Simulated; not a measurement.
**C$_{6}$H$_{5}$F$_{3}$OTi (Ti(OPh)F3): density, localisation and related maps**

The calculation's input:

```
crystal:
  periodic: [false, false, false]
  atoms:
    - {symbol: Ti, position_ang: [-1.207372, -1.567249, -2.491572]}
    - {symbol: O, position_ang: [-0.878611, -1.038867, -0.822456]}
    - {symbol: C, position_ang: [-0.225620, -0.239059, 0.061978]}
    - {symbol: C, position_ang: [-0.539259, -0.333215, 1.431534]}
    - {symbol: C, position_ang: [0.132389, 0.489956, 2.345639]}
    - {symbol: C, position_ang: [1.108406, 1.398778, 1.904247]}
    - {symbol: C, position_ang: [1.412805, 1.484296, 0.535134]}
    - {symbol: C, position_ang: [0.751232, 0.669577, -0.392589]}
    - {symbol: H, position_ang: [-1.304797, -1.052685, 1.755487]}
    - {symbol: H, position_ang: [-0.110750, 0.418572, 3.416700]}
    - {symbol: H, position_ang: [1.633032, 2.040410, 2.627606]}
    - {symbol: H, position_ang: [2.175309, 2.195193, 0.181884]}
    - {symbol: H, position_ang: [0.976705, 0.720793, -1.468425]}
    - {symbol: F, position_ang: [-0.106494, -0.702938, -3.553095]}
    - {symbol: F, position_ang: [-2.868419, -1.185197, -2.910725]}
    - {symbol: F, position_ang: [-0.948567, -3.298365, -2.621356]}
basis:
  gaussian: {orbitals: def2-TZVP, initial_orbitals: start.molden}
hamiltonian: {xc: pbe0, dispersion: d4}
scf: {omitted_lower_state_checks: [starts]}
output: {orbitals: {seedname: orbitals}}
```

Run with:

```sh
dft run in.yaml --threads 4 --pin off --events-out ev --progress --plain --max-ram 6963MiB
```

Geometry: PBE-D4/def2-SVP.

The calculation used RKS PBE0-D4/def2-TZVP.

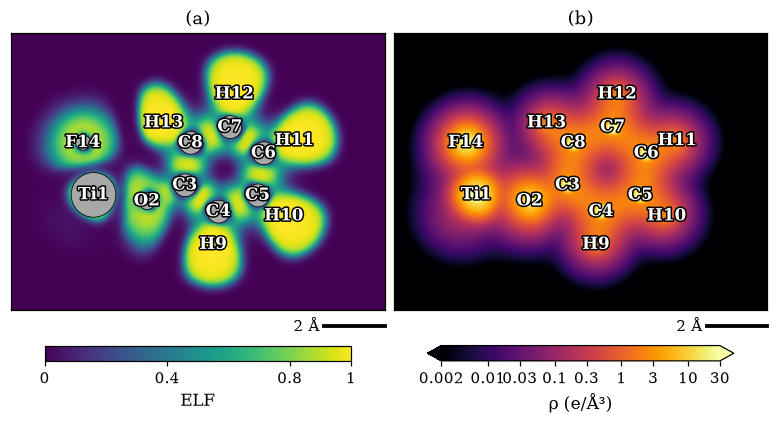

Figure 1. (a) electron localisation function; (b) total electron density on the plane of atoms C5, C6 and H11. Grey discs cover the atomic cores in the ELF map.

Q: Read the bonding off the picture.

A:
- Atoms in the plane: Ti, O, C, H and F.
- C–O (1.36 Å): ρ at the midpoint is about 2.3 e/Å³, with its minimum of 1.9 e/Å³ about 0.5 Å from C; the ELF peaks at about 0.90 between the atoms: a shared but strongly polarised pair.
- C–C (1.40 Å): ρ is about 2.1 e/Å³ halfway; the ELF peaks at about 0.95 between the atoms: a covalent bond.
- Ti–F (1.76 Å): the density is about 1.1 e/Å³ at the midpoint; the ELF peaks at about 0.80 in the valence shell of F, 0.5 Å from its nucleus, and drops to about 0.25 between the two atoms.
- Ti–O (1.78 Å): ρ is about 1 e/Å³ halfway; the ELF peaks at about 0.80 in the valence shell of O, 0.6 Å from its nucleus, and drops to about 0.20 between the two atoms.
- C–H (1.10 Å): ρ is about 2 e/Å³ halfway; the ELF climbs to about 1 towards the hydrogen, as it does in any bond to H (a covalent bond by its length).

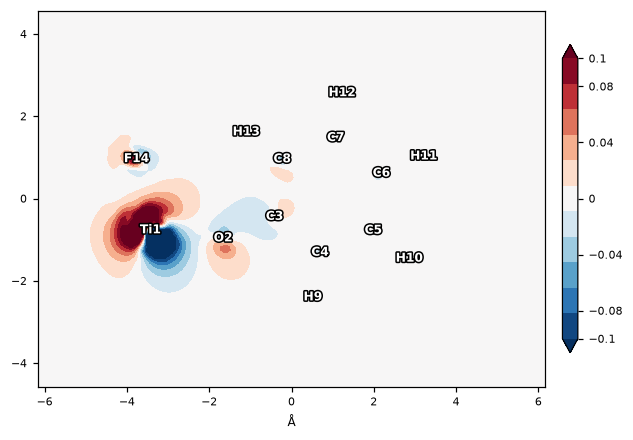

Figure 2. One frontier orbital on the plane of atoms C4, C3 and C8 (values in Å⁻³ᐟ²; the overall sign is arbitrary).

Q: Which orbital is it: HOMO or LUMO?

A: The LUMO, at −2.69 eV. By Hirshfeld shares it lies mainly on Ti1 (about 75 %).

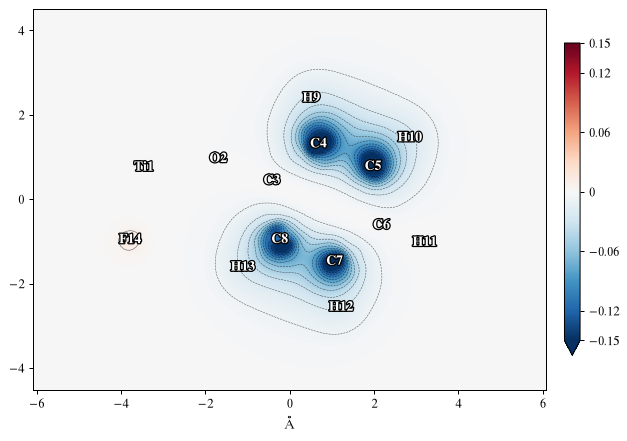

Figure 3. The HOMO−1 on the plane of atoms Ti1, O2 and C3 (values in Å⁻³ᐟ²; the overall sign is arbitrary).

Q: Describe this orbital and give its energy.

A: Its weight (Hirshfeld) is mainly on C8 (about 20 %), C4 (about 20 %), C5 (about 20 %) and C7 (about 20 %). Its energy is −7.74 eV.

Time and hardware: the PBE0-D4/def2-TZVP single point behind this (16 atoms in its input) took 16 s (wall time) on 4 threads of Arm Neoverse V1. The host was shared, so the time is rough. The program was a development build.
